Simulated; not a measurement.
# States layer by layer in Hf₂CS₂ MXene bilayer

The density of states of Hf₂CS₂ MXene bilayer, projected onto the atoms of each layer (PBE-D3(BJ), 18 × 18 k-points in the plane). Symbols along the top name the layers, the dashed line is the Fermi level. The brightest or darkest 1 % of values share one colour.

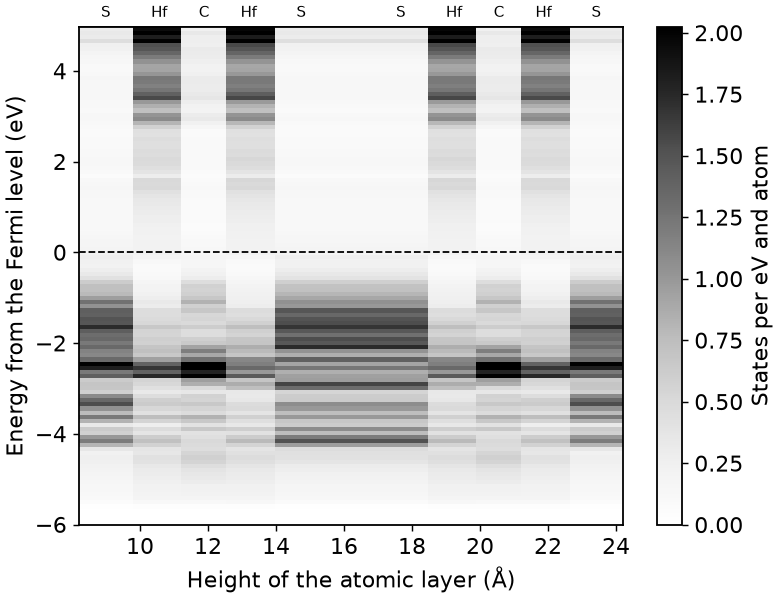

Within 1 eV of the Fermi level the S layers at 9.0, 14.7, 17.7 and 23.4 Å have the most states, 0.29 per eV and atom, and several layers, among them the Hf one at 10.6 Å, the fewest, 0.20. Spin–orbit coupling is left out. Whether such a sheet can be made isn't tested here.

Unless a measurement is named, the values are calculated.

Run time: 42 s on 4 threads of Intel Xeon 6975P-C (Granite Rapids), shared host (SCF, bands and DOS, PBE-D3(BJ), Hf2CS2, 10 atoms, k-mesh 18×18×1, cutoff 420 eV).
